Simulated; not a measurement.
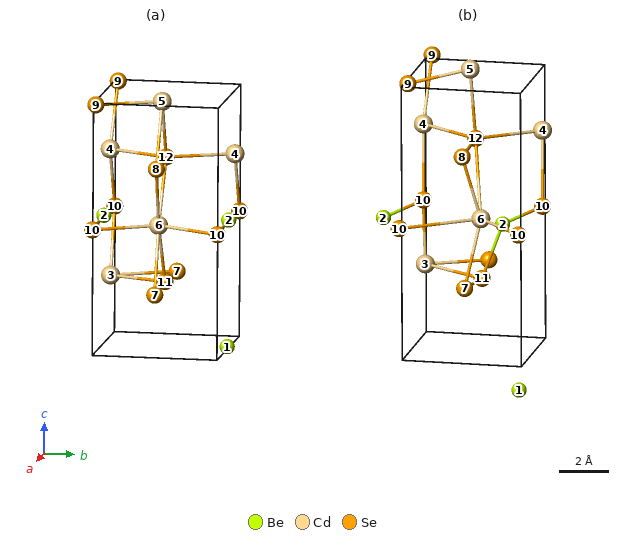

The structure of solid BeCd$_{2}$Se$_{3}$ (a generated structure, set up in P1) (coarse preliminary run) before (left) and after (right) a relaxation, at one scale.

The picture is a ball-and-stick view of the cell of the calculation, seen slightly off an axis.

All numbers below come from DFT PBE, scalar-relativistic, plane waves, PAW.

Input file:
```yaml
crystal:
  lattice:
    - [0.010915121, -0.0852676151, 5.2247481277]
    - [5.2293034478, -0.009392962, 0.0111136072]
    - [-0.0187859239, 10.5232352653, -0.1736363301]
  atoms:
    - { symbol: Be, position: [0.4986578707, -0.0077241234, 0.0063927711] }
    - { symbol: Be, position: [0.4912231106, -0.0025761413, 0.5076561292] }
    - { symbol: Cd, position: [0.2401149487, 0.0094025646, 0.2473195146] }
    - { symbol: Cd, position: [0.2432417571, 0.0005487672, 0.7476847655] }
    - { symbol: Cd, position: [0.7585276819, 0.5070070776, -0.005731465] }
    - { symbol: Cd, position: [0.7465102337, 0.4813739414, 0.5011219317] }
    - { symbol: Se, position: [0.0017212031, 0.4994470349, 0.2490544238] }
    - { symbol: Se, position: [-0.009199803, 0.5047092518, 0.7471237742] }
    - { symbol: Se, position: [-0.0038085534, 0.0182247052, -0.0059855118] }
    - { symbol: Se, position: [0.0024382003, -0.0026012182, 0.4981530335] }
    - { symbol: Se, position: [0.5103369736, 0.4937403973, 0.2558700059] }
    - { symbol: Se, position: [0.5202363768, 0.4984477429, 0.7513406273] }
basis:
  ecutwfc: 420
kpoints:
  mp_grid: { grid: [4, 4, 2] }
hamiltonian:
  xc: pbe
scf:
  occupations: { method: gaussian, width: 0.2 }
  lower_state_search: "off"
output:
  forces: true
  stress: true
  eigenvalues: true
relax:
  adjacent_minimum: "off"
  f_tol: 0.025
  max_steps: 60
  cell: { stress_tol: 0.25 }
```

Command:
```bash
dft run input.yaml --threads 1 --pin off --max-ram 2560MiB --backend cpu --events-out ev --progress --plain --runs-dir out
```

What changed between the two?

Answer. The run was cut off at its time limit before the relaxation converged, so the last structure is only a point on the way. After 14 geometry steps the energy has fallen by 279 meV per atom. Largest force component: 1 eV/Å at the start, 0.35 eV/Å at the end. Pressure: 0.29 GPa at the start and 0.04 GPa at the end. Be1 moves most relative to the cell: 1.74 Å along [2 −2 −3]. Largest moves by element: Be 1.74 Å, Se 1.34 Å, Cd 1.14 Å. The drawn cell changes as follows: a 5.225 → 5.727 Å (+9.6 %), b 5.229 → 4.996 Å (−4.5 %), c 10.525 → 11.372 Å (+8.0 %), α 90.2° → 91.8°, β 91.9° → 94.1°, γ 89.8° → 89.5°; the volume changes by +12.8 %. Near-neighbour distances that change, for instance: Be1–Se9 2.628 → 4.635 Å, Be2–Se10 2.676 → 4.517 Å, Be1–Se12 3.722 → 2.106 Å, Be2–Se11 3.733 → 2.510 Å. New near contacts form: Be1–Se12 (3.72 → 2.11 Å), Be2–Se11 (3.73 → 2.51 Å). Near contacts open: Be1–Se9 (2.63 → 4.64 Å). Bond angles that change, for instance: Be2–Se10–Cd4 63.7° → 108.4°, Cd3–Se10–Cd4 129.2° → 165.8°, Be1–Se9–Cd4 120.7° → 84.3°. The space group stays P1 (No. 1). Cost: 8.2 min on 1 thread of Intel(R) Xeon(R) 6975P-C (Granite Rapids), with other jobs on the host, peak memory 0.8 GiB.
